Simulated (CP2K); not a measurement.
**PM6 run of C3H4F2 (SMILES C/C(F)=C\F)**

What is the vertical ionisation energy of C3H4F2 at PM6? 

Program for the calculation: CP2K 2026.2.

1 further run of the same task is left out (set aside as unsound or not needed).

**1. The molecule**

C3H4F2: 9 atoms, total charge 0, spin state singlet. As SMILES, `C/C(F)=C\F`. The coordinates come from a PBE0-D4/def2-TZVP relaxation.

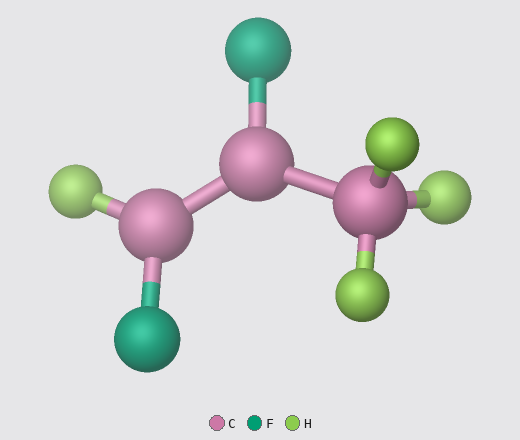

The structure, seen from a chosen angle (carbon pink, fluorine teal, hydrogen green).

**2. The energy at PM6**

The input, job.inp:

```
&GLOBAL
  PROJECT_NAME job
  RUN_TYPE ENERGY
  PRINT_LEVEL MEDIUM
&END GLOBAL

&FORCE_EVAL
  METHOD QS
  &DFT
    &QS
      METHOD PM6
      EPS_DEFAULT 1.0E-10
      &SE
        &COULOMB
          CUTOFF [angstrom] 50
          RC_RANGE [angstrom] 0
        &END COULOMB
        &EXCHANGE
          CUTOFF [angstrom] 50
          RC_RANGE [angstrom] 0
        &END EXCHANGE
      &END SE
    &END QS
    ! cluster boundary conditions
    &POISSON
      PERIODIC NONE
      POISSON_SOLVER ANALYTIC
    &END POISSON
    &SCF
      SCF_GUESS ATOMIC
      EPS_SCF 1.0E-07
      MAX_SCF 80
      ADDED_MOS 4
      &DIAGONALIZATION
        ALGORITHM STANDARD
      &END DIAGONALIZATION
      &MIXING
        METHOD DIRECT_P_MIXING
        ALPHA 0.4
      &END MIXING
    &END SCF
    &PRINT
      &MOMENTS
        PERIODIC F
        REFERENCE COM
        MAX_MOMENT 1
      &END MOMENTS
      &MO ON
        ENERGIES T
        OCCUPATION_NUMBERS T
        NDIGITS 6
        &EACH
          QS_SCF 0
        &END EACH
        ADD_LAST NUMERIC
      &END MO
      &HIRSHFELD OFF
      &END HIRSHFELD
    &END PRINT
  &END DFT
  ! atoms, cell and kinds
  &SUBSYS
    &CELL
      ABC 13.3 13.7 13.2
      PERIODIC NONE
    &END CELL
    &COORD
      C      6.427400     5.952800     6.050600
      C      6.974600     7.052200     6.868600
      F      8.314900     7.165000     6.824900
      C      6.320200     7.920200     7.622400
      F      4.985100     7.876600     7.720500
      H      5.342100     5.924300     6.134400
      H      6.835300     4.993700     6.380900
      H      6.700000     6.088300     5.000400
      H      6.787900     8.706300     8.199600
    &END COORD
  &END SUBSYS
&END FORCE_EVAL
```

Started as:

```bash
$ OMP_NUM_THREADS=1 cp2k.psmp -i job.inp > job.out 2>&1
```

Standard output, cut to the lines that bear on the results:

```text
CP2K| version string:                                       CP2K version 2026.2
[...]
 GLOBAL| Method name                                                        CP2K
[...]
 GLOBAL| Run type                                                         ENERGY
[...]
                             - Atoms:                                          9
[...]
                             - Spherical basis functions:                     24
[...]
 Number of electrons:                                                         30
[...]
     1 P_Mix/Diag. 0.40E+00    0.0     0.78792904       -43.7963036920 -4.38E+01
[...]
    21 DIIS/Diag.  0.93E-07    0.0     0.00000009       -50.1121407454 -5.76E-13
  *** SCF run converged in    21 steps ***
  Core-core repulsion energy [eV]:                           2264.85197976878362
  Core Hamiltonian energy [eV]:                             -2250.10640345333331
  Two-electron integral energy [eV]:                        -2756.73254802376277
  Electronic energy [eV]:                                   -3628.47267746521447
  Total energy [eV]:                                        -1363.62069769643085
  Atomic reference energy [eV]:                              1359.81493480766676
  Heat of formation [kcal/mol]:                               -87.76298408665640
[...]
 SE_DIPOLE| Moment [Debye]          0.06632895       0.74413379       0.58417465
 SE_DIPOLE| Derivative [a.u.]       0.00000000       0.00000000       0.00000000
 ENERGY| Total FORCE_EVAL ( QS ) energy [hartree]            -50.112140745384430
[...]
```

It took 0.22 s on 1 thread of Arm Neoverse V2, shared host.

**3. The doublet cation at the same level**

The input, gas.inp:

```
&GLOBAL
 PROJECT_NAME gas
 RUN_TYPE ENERGY
 PRINT_LEVEL MEDIUM
&END GLOBAL
&FORCE_EVAL
 METHOD QS
 &DFT
  CHARGE 1
  MULTIPLICITY 2
  UKS T
  &QS
   METHOD PM6
   EPS_DEFAULT 1.0E-10
   &SE
    &COULOMB
     CUTOFF [angstrom] 50
     RC_RANGE [angstrom] 0
    &END COULOMB
    &EXCHANGE
     CUTOFF [angstrom] 50
     RC_RANGE [angstrom] 0
    &END EXCHANGE
   &END SE
  &END QS
  &POISSON
   PERIODIC NONE
   POISSON_SOLVER ANALYTIC
  &END POISSON
  &SCF
   SCF_GUESS ATOMIC
   EPS_SCF 1.0E-07
   MAX_SCF 80
   ADDED_MOS 4
   &DIAGONALIZATION
    ALGORITHM STANDARD
   &END DIAGONALIZATION
   &MIXING
    METHOD DIRECT_P_MIXING
    ALPHA 0.4
   &END MIXING
  &END SCF
  &PRINT
   &MOMENTS
    PERIODIC F
    REFERENCE COM
    MAX_MOMENT 1
   &END MOMENTS
   &MO ON
    ENERGIES T
    OCCUPATION_NUMBERS T
    NDIGITS 6
    &EACH
     QS_SCF 0
    &END EACH
    ADD_LAST NUMERIC
   &END MO
   &HIRSHFELD OFF
   &END HIRSHFELD
  &END PRINT
 &END DFT
 &SUBSYS
  &CELL
   ABC 13.3 13.7 13.2
   PERIODIC NONE
  &END CELL
  &COORD
   C      6.427400     5.952800     6.050600
   C      6.974600     7.052200     6.868600
   F      8.314900     7.165000     6.824900
   C      6.320200     7.920200     7.622400
   F      4.985100     7.876600     7.720500
   H      5.342100     5.924300     6.134400
   H      6.835300     4.993700     6.380900
   H      6.700000     6.088300     5.000400
   H      6.787900     8.706300     8.199600
  &END COORD
 &END SUBSYS
&END FORCE_EVAL
```

Started as:

```bash
$ OMP_NUM_THREADS=1 cp2k.psmp gas.inp > gas.out
```

Standard output, cut to the lines that bear on the results:

```text
CP2K| version string:                                       CP2K version 2026.2
[...]
 GLOBAL| Method name                                                        CP2K
[...]
 GLOBAL| Run type                                                         ENERGY
[...]
                             - Atoms:                                          9
[...]
                             - Spherical basis functions:                     24
[...]
 Number of electrons:                                                         15
[...]
     1 P_Mix/Diag. 0.40E+00    0.0     0.38237545       -43.2376911969 -4.32E+01
[...]
    20 DIIS/Diag.  0.80E-07    0.0     0.00000009       -49.7443219732 -7.82E-13
  *** SCF run converged in    20 steps ***
  Core-core repulsion energy [eV]:                           2264.85197976878362
  Core Hamiltonian energy [eV]:                             -2201.74304795475018
  Two-electron integral energy [eV]:                        -2833.44154342342199
  Electronic energy [eV]:                                   -3618.46381966646140
  Total energy [eV]:                                        -1353.61183989767756
  Atomic reference energy [eV]:                              1359.81493480766676
  Heat of formation [kcal/mol]:                               143.04677821118563
[...]
 SE_DIPOLE| Moment [Debye]          0.04424909       0.44345292       0.34745026
 SE_DIPOLE| Derivative [a.u.]       0.00000000       0.00000000       0.00000000
 ENERGY| Total FORCE_EVAL ( QS ) energy [hartree]            -49.744321973229560
[...]
```

Wall time 0.24 s (1 thread of Arm Neoverse V2, shared host).

**4. What came out**

At PM6:

| quantity | value |
| --- | --- |
| singlet C3H4F2: total energy | -50.11214 Eh |
| singlet C3H4F2: dipole moment | 0.95 D |
| singlet C3H4F2: HOMO energy | -10.37 eV |
| singlet C3H4F2: LUMO energy | 0.55 eV |
| singlet C3H4F2: HOMO–LUMO gap | 10.92 eV |
| singlet C3H4F2: heat of formation | -87.8 kcal/mol |
| doublet cation: total energy | -49.74432 Eh |
| doublet cation: HOMO energy (highest over α and β) | -17.83 eV |
| doublet cation: LUMO energy (lowest over α and β) | -9.64 eV |
| doublet cation: heat of formation | 143.0 kcal/mol |
| vertical ionisation energy (to the doublet cation) | 10.009 eV |

What this shows: Removing an electron at fixed nuclei costs 10.01 eV (231 kcal/mol).
